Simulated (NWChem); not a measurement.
**Property calculation of SbCl$_{2}$ (part 1 of 2)**

SbCl$_{2}$, multiplicity 2, SMILES [Cl][Sb][Cl], computed with PBE0/def2-TZVP, UKS, core potentials def2-TZVP (NWChem 7.3.0).

The geometry comes from this level: PBE0-D4/def2-TZVP.

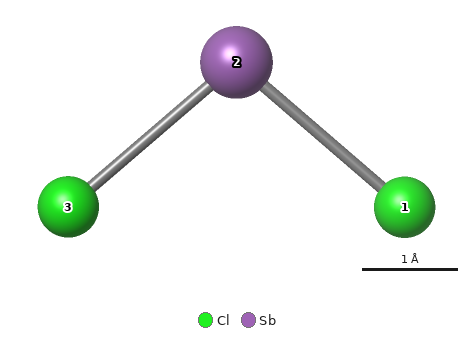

**Figure 1.** The structure as given in the input (ball-and-stick view, seen on its broad side; atoms are numbered from 1 in the order of the input). Sticks mark near contacts. Bond lengths as drawn: Cl–Sb 2.34 Å.

The input:
```
START input
TITLE "Cl2Sb properties"
memory total 2200 mb

GEOMETRY units angstrom noautosym nocenter noautoz
   Cl     1.049100     1.312300     0.708100
   Sb    -0.817500     0.443300    -0.396700
   Cl    -0.242500    -1.820400    -0.324700
END

BASIS spherical bse
   * library def2-TZVP
END

ECP bse
   Sb library def2-TZVP
END

DFT
   xc pbe0
   mult 2
   grid lebedev 150 18
   convergence energy 1e-08
   maxiter 100
   mulliken
   noprint "final vectors analysis"
END

PROPERTY
   dipole
   quadrupole
   mulliken
END

TASK dft property
```

Run on 1 thread of AMD EPYC (Zen 5), 16 GiB of memory available, shared host.

Command:
```bash
nwchem input.nw > input.out
```

What the program printed:
```
Northwest Computational Chemistry Package (NWChem) 7.3.0
             --------------------------------------------------------

           Job information
           ---------------

    nwchem branch   = 7.3.0
    use scalapack   = T
    input           = input.nw
    prefix          = input.
    data base       = ./input.db
    status          = startup
    nproc           =        1

           Memory information
           ------------------

    heap     =     72089596 doubles =      550.0 Mbytes
    stack    =     72089601 doubles =      550.0 Mbytes
    global   =    144179200 doubles =     1100.0 Mbytes (distinct from heap & stack)
    total    =    288358397 doubles =     2200.0 Mbytes
    verify   = yes
    hardfail = no

           Directory information
           ---------------------

  0 permanent = .
  0 scratch   = .

                                NWChem Input Module
                                -------------------

                                 Cl2Sb properties
                                 ----------------

 Scaling coordinates for geometry "geometry" by  1.889725989
 (inverse scale =  0.529177249)

                             Geometry "geometry" -> ""
                             -------------------------

 Output coordinates in angstroms (scale by  1.889725989 to convert to a.u.)

  No.       Tag          Charge          X              Y              Z
 ---- ---------------- ---------- -------------- -------------- --------------
    1 Cl                  17.0000     1.04910000     1.31230000     0.70810000
    2 Sb                  51.0000    -0.81750000     0.44330000    -0.39670000
    3 Cl                  17.0000    -0.24250000    -1.82040000    -0.32470000

      Atomic Mass
      -----------

      Cl                34.968850
      Sb               120.903800

 Effective nuclear repulsion energy (a.u.)     435.8638719469

            Nuclear Dipole moment (a.u.)
            ----------------------------
        X                 Y               Z
 ---------------- ---------------- ----------------
   -52.8751000783    26.4006058961   -25.9155132348

            XYZ format geometry
            -------------------
     3
 geometry
 Cl                    1.04910000     1.31230000     0.70810000
 Sb                   -0.81750000     0.44330000    -0.39670000
 Cl                   -0.24250000    -1.82040000    -0.32470000

 ==============================================================================
                                internuclear distances
 ------------------------------------------------------------------------------
       center one      |      center two      | atomic units |  angstroms
 ------------------------------------------------------------------------------
    2 Sb               |   1 Cl               |     4.41563  |     2.33665
    3 Cl               |   2 Sb               |     4.41571  |     2.33670
 ------------------------------------------------------------------------------
                         number of included internuclear distances:          2
 ==============================================================================

 ==============================================================================
                                 internuclear angles
 ------------------------------------------------------------------------------
        center 1       |       center 2       |       center 3       |  degrees
 ------------------------------------------------------------------------------
    1 Cl               |   2 Sb               |   3 Cl               |    98.58
 ------------------------------------------------------------------------------
                            number of included internuclear angles:          1
 ==============================================================================

 Summary of "ao basis" -> "" (spherical)
 ------------------------------------------------------------------------------
       Tag                 Description            Shells   Functions and Types
 ---------------- ------------------------------  ------  ---------------------
 *                         def2-TZVP                  on all atoms

                 ECP       "ecp basis" -> "" (cartesian)
                -----
  [basis functions not shown]

                              NWChem Property Module
                              ----------------------

                                 Cl2Sb properties

  itol2e modified to match energy
  convergence criterion.

                                 NWChem DFT Module
                                 -----------------

                                 Cl2Sb properties

                      Basis "ao basis" -> "ao basis" (spherical)
                      -----
  [basis functions not shown]

 Summary of "ao basis" -> "ao basis" (spherical)
 ------------------------------------------------------------------------------
       Tag                 Description            Shells   Functions and Types
 ---------------- ------------------------------  ------  ---------------------
 Cl                        def2-TZVP                13       37   5s5p2d1f
 Sb                        def2-TZVP                16       50   6s5p3d2f

 Summary of "ao basis" -> "ao basis" (spherical)
 ------------------------------------------------------------------------------
       Tag                 Description            Shells   Functions and Types
 ---------------- ------------------------------  ------  ---------------------
 Cl                        def2-TZVP                13       37   5s5p2d1f
 Sb                        def2-TZVP                16       50   6s5p3d2f

  Caching 1-el integrals

            General Information
            -------------------
          SCF calculation type: DFT
          Wavefunction type:  spin polarized.
          No. of atoms     :     3
          No. of electrons :    57
           Alpha electrons :    29
            Beta electrons :    28
          Charge           :     0
          Spin multiplicity:     2
          Use of symmetry is: off; symmetry adaption is: off
          Maximum number of iterations: 100
          AO basis - number of functions:   124
                     number of shells:    42
          Convergence on energy requested:  1.00D-08
          Convergence on density requested:  1.00D-05
          Convergence on gradient requested:  5.00D-04

              XC Information
              --------------
                         PBE0 Method XC Functional
                     Hartree-Fock (Exact) Exchange  0.250
          PerdewBurkeErnzerhof Exchange Functional  0.750
            Perdew 1991 LDA Correlation Functional  1.000 local
           PerdewBurkeErnz. Correlation Functional  1.000 non-local

             Grid Information
             ----------------
          Grid used for XC integration:  lebedev
          Radial quadrature: Mura-Knowles
          Angular quadrature: Lebedev.
          Tag              B.-S. Rad. Rad. Pts. Rad. Cut. Ang. Pts.
          ---              ---------- --------- --------- ---------
          Cl                  1.00      150          10.0      1454
          Sb                  1.45      150           9.0      1454
          Grid pruning is: on
          Number of quadrature shells:   450
          Spatial weights used:  Erf1

          Convergence Information
          -----------------------
          Convergence aids based upon iterative change in
          total energy or number of iterations.
          Levelshifting, if invoked, occurs when the
          HOMO/LUMO gap drops below (HL_TOL):  1.00D-02
          DIIS, if invoked, will attempt to extrapolate
          using up to (NFOCK): 10 stored Fock matrices.

                    Damping( 0%)  Levelshifting(0.5)       DIIS
                  --------------- ------------------- ---------------
          dE  on:    start            ASAP                start
          dE off:    2 iters        100 iters           100 iters

      Screening Tolerance Information
      -------------------------------
          Density screening/tol_rho:  1.00D-11
          AO Gaussian exp screening on grid/accAOfunc:  18
          CD Gaussian exp screening on grid/accCDfunc:  20
          XC Gaussian exp screening on grid/accXCfunc:  20
          Schwarz screening/accCoul:  1.00D-09

      Superposition of Atomic Density Guess
      -------------------------------------

 Sum of atomic energies:       -1196.58902573

      Non-variational initial energy
      ------------------------------

 Total energy =   -1158.383470
 1-e energy   =   -2129.269144
 2-e energy   =     750.617492
 HOMO         =      -0.125574
 LUMO         =      -0.004079

   Time after variat. SCF:      0.7

     ---------------------------------------------
      Total Density - Mulliken Population Analysis
     ---------------------------------------------

    Atom       Charge   Shell Charges
 -----------   ------   -------------------------------------------------------
    1 Cl  17    17.50   2.01  0.45  1.52  1.11  0.86  4.19  1.69  1.11  2.97  1.57  0.00  0.02  0.00
    2 Sb  23    22.00   0.16 -0.66  1.57  0.93  1.08  0.84 -0.46  6.42  0.59  0.97  0.42  9.04  0.97  0.10  0.00  0.03
    3 Cl  17    17.50   2.01  0.45  1.52  1.11  0.86  4.19  1.69  1.11  2.97  1.57  0.00  0.02  0.00

     --------------------------------------------
      Spin Density - Mulliken Population Analysis
     --------------------------------------------

    Atom       Charge   Shell Charges
 -----------   ------   -------------------------------------------------------
    1 Cl  17     0.04   0.00  0.00 -0.00  0.00 -0.00  0.00 -0.00  0.01  0.03 -0.00  0.00  0.01  0.00
    2 Sb  23     0.92   0.00  0.00  0.00  0.00  0.00 -0.00 -0.00  0.01  0.19  0.44  0.28  0.00  0.00 -0.00  0.00 -0.00
    3 Cl  17     0.04   0.00  0.00  0.00 -0.00  0.00  0.00 -0.00  0.01  0.03 -0.00  0.00  0.01  0.00
   Time prior to 1st pass:      0.7

 Grid_pts file          = ./input.gridpts.0
 Record size in doubles =  12289        No. of grid_pts per rec  =   3070
 Max. records in memory =    236        Max. recs in file   = *********

           Memory utilization after 1st SCF pass:
           Heap Space remaining (MW):       35.61            35613468
          Stack Space remaining (MW):       72.09            72088460
```

Cost: the NWChem run behind this (3 atoms in its input) took 32 s of wall time on one thread of AMD EPYC 9R45 (Zen 5). The machine was shared with other jobs.
